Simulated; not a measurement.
A series of calculations on C2H5BO2

**1. Relaxation**

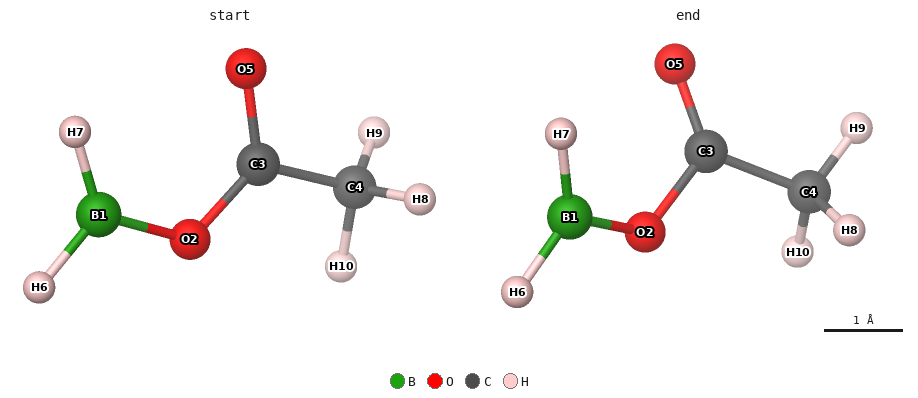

The structure of C2H5BO2 (coarse preliminary run) before (left) and after (right) a relaxation, at one scale.

Style: ball-and-stick. Shown at a tilt.

Theory: RKS PBE-D4/def2-SVP.

Input
```yaml
crystal:
  periodic: [false, false, false]
  atoms:
    - {symbol: B, position_ang: [-0.400900, 1.804500, -1.043800]}
    - {symbol: O, position_ang: [-0.635400, 0.676200, -0.152400]}
    - {symbol: C, position_ang: [0.295500, -0.322200, 0.005600]}
    - {symbol: C, position_ang: [0.127200, -1.435400, 0.958300]}
    - {symbol: O, position_ang: [1.440400, -0.279500, -0.595800]}
    - {symbol: H, position_ang: [-1.306700, 2.672400, -1.148700]}
    - {symbol: H, position_ang: [0.568700, 1.985200, -1.681700]}
    - {symbol: H, position_ang: [0.550200, -1.205200, 1.940800]}
    - {symbol: H, position_ang: [0.484000, -2.374100, 0.606700]}
    - {symbol: H, position_ang: [-1.039900, -1.572900, 1.113800]}
basis:
  gaussian: {orbitals: def2-SVP}
hamiltonian: {xc: pbe, dispersion: d4}
relax: {f_tol: 0.03, max_steps: 250}
```

Q: What changed between the two?

A: The optimiser took 21 steps. The atom that moves furthest after the best rigid fit is O5 (0.73 Å). By element the largest moves are O 0.73 Å, H 0.60 Å, C 0.30 Å, B 0.17 Å. Some distances before and after: C3–O5 1.294 → 1.204 Å, B1–O2 1.457 → 1.372 Å, C4–H10 1.185 → 1.109 Å, B1–H6 1.259 → 1.214 Å. Among the angles between lasting bonds that change: O2–C3–C4 123.0° → 110.4°, C4–C3–O5 115.2° → 127.2°, H6–B1–H7 116.3° → 124.2°. Among other motions, groups turn about C3–C4 by about 40°, O2–C3 by about 30°. The run took about 60 core-seconds on a shared host.

**2. Relaxation**

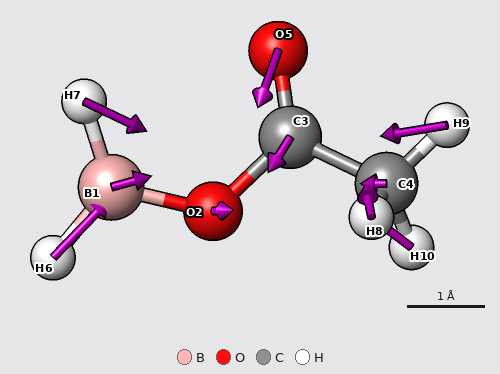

A relaxation of C₂H₅BO₂. The starting structure is drawn; purple arrows show the displacements, 30 times their true length. The two geometries are superimposed by the best rigid fit.

The picture is a ball-and-stick view, seen at a tilt.

These are results of RKS PBE0-D4/def2-TZVP, not measurements. (force threshold 0.005 eV/Å; at most 200 steps)

Question: What did the optimiser do to the structure, and how much energy did it gain?

Answer: The energy falls by 1.16 kcal/mol in 8 geometry steps. The largest force component goes from 1 to 0.0042 eV/Å. The atom that moves furthest after the best rigid fit is H6 (0.036 Å). By element the largest moves are H 0.036 Å, O 0.034 Å, C 0.020 Å, B 0.019 Å. Near-neighbour distances that change, for instance: O2–C3 1.402 → 1.377 Å, B1–H6 1.214 → 1.194 Å, C4–H10 1.109 → 1.092 Å, C4–H9 1.103 → 1.087 Å.

**3. Scan**

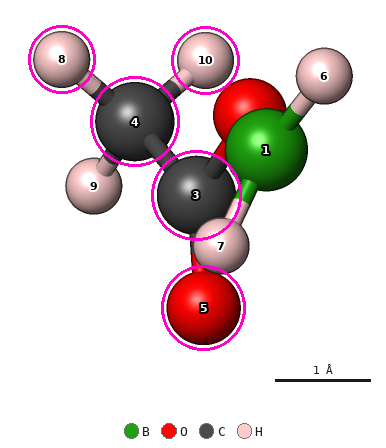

A scan of C₂H₅BO₂: the C3–O5 distance and the H10–C4–H8 angle are varied on a grid, with the rest of the molecule carried along rigidly. The picture shows the minimum geometry. The ringed atoms are those of the scanned coordinate. A ball-and-stick model, seen onto the plane of the angle, with a slight tilt.

Level of theory: CCSD(T) (def2-TZVPP), on geometries moved rigidly from the minimum at PBE0-D4/def2-TZVP. Coupled cluster with a frozen core. Energies are counted from the PBE0-D4/def2-TZVP minimum geometry at the same level.

Input
```yaml
crystal:
  periodic: [false, false, false]
  atoms:
    - {symbol: B, position_ang: [-0.349507, 1.777249, -0.869223]}
    - {symbol: O, position_ang: [-0.610691, 0.581859, -0.265739]}
    - {symbol: C, position_ang: [0.304136, -0.447596, -0.241682]}
    - {symbol: C, position_ang: [0.087071, -1.325664, 0.944914]}
    - {symbol: O, position_ang: [1.118278, -0.600395, -1.096930]}
    - {symbol: H, position_ang: [-1.268485, 2.536996, -0.921701]}
    - {symbol: H, position_ang: [0.745876, 2.025688, -1.269792]}
    - {symbol: H, position_ang: [0.175915, -0.737817, 1.860903]}
    - {symbol: H, position_ang: [0.809871, -2.137232, 0.943639]}
    - {symbol: H, position_ang: [-0.929363, -1.724087, 0.918410]}
basis:
  gaussian: {orbitals: def2-TZVPP}
correlation: {method: ccsd_t}
```

> Give the energy at each point on a grid with rows 1.072, 1.130, 1.217, 1.317, 1.429 and columns 77.0, 92.0, 107.0, 122.0, 137.0 (C3–O5 distance (Å); H10–C4–H8 angle (°)).

Rows: C3–O5 distance (Å); columns: H10–C4–H8 angle (°); values in kJ/mol.

```csv
,77.0,92.0,107.0,122.0,137.0
1.072,155.9,105.8,89.2,106.5,157.5
1.130,90.2,39.8,22.8,39.7,90.3
1.217,69.2,18.3,0.8,17.1,67.1
1.317,112.2,60.9,42.9,58.6,107.8
1.429,200.9,149.2,130.7,145.7,194.2
```

In pairs of (C3–O5 distance (Å); H10–C4–H8 angle (°)): the lowest computed point lies at (1.217, 107.0) (0.8 kJ/mol), the highest at (1.429, 77.0) (200.9 kJ/mol).  Over the ranges scanned the energy rises more along the first axis, the C3–O5 distance. At 5 of the 26 structures the mean-field solution behind CCSD(T) isn't stable (a lower one of broken symmetry exists), so those energies are less reliable. The T1 diagnostic reaches 0.024, so the single-reference result is less sure there.

**4. Energy map**

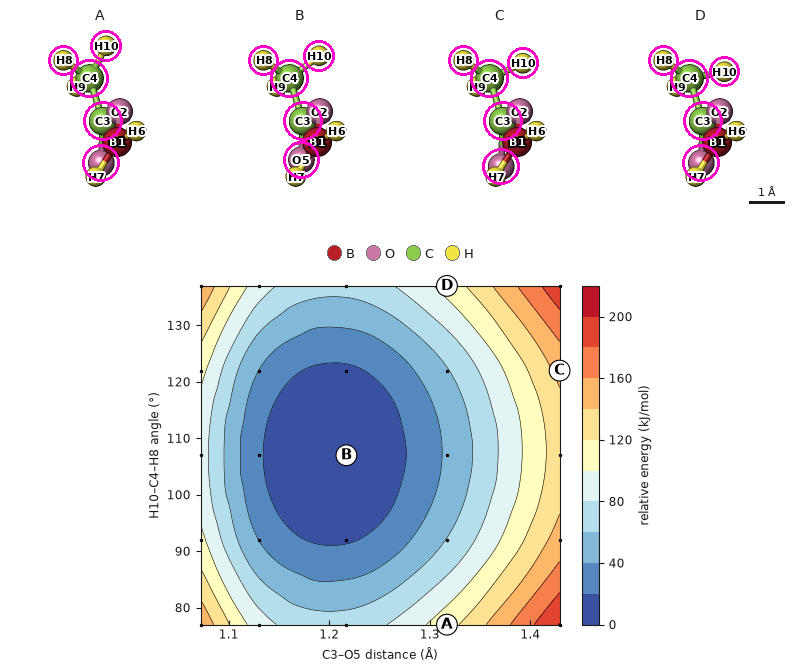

A scan of C₂H₅BO₂: the C3–O5 distance and the H10–C4–H8 angle are varied on a grid, with the rest of the molecule carried along rigidly. The map is interpolated between the computed points (dots). The lettered frames are marked on it. A ball-and-stick model, seen onto the plane of the angle, with a slight tilt. The ringed atoms are those of the scanned coordinates.

Level of theory: CCSD(T) (def2-TZVPP), on geometries moved rigidly from the minimum at PBE0-D4/def2-TZVP. Coupled cluster with a frozen core. Energies are counted from the PBE0-D4/def2-TZVP minimum geometry at the same level.

### Where is the lowest point of the map, and what else does it tell?

In pairs of (C3–O5 distance (Å); H10–C4–H8 angle (°)): the lowest computed point lies at (1.217, 107.0) (0.8 kJ/mol), the highest at (1.429, 77.0) (200.9 kJ/mol).  Over the ranges scanned the energy rises more along the first axis, the C3–O5 distance. At 5 of the 26 structures the mean-field solution behind CCSD(T) isn't stable (a lower one of broken symmetry exists), so those energies are less reliable. The T1 diagnostic reaches 0.024, so the single-reference result is less sure there. The frames lie at A (1.317, 77.0): 112.2 kJ/mol, B (1.217, 107.0): 0.8 kJ/mol, C (1.429, 122.0): 145.7 kJ/mol, D (1.317, 137.0): 107.8 kJ/mol.
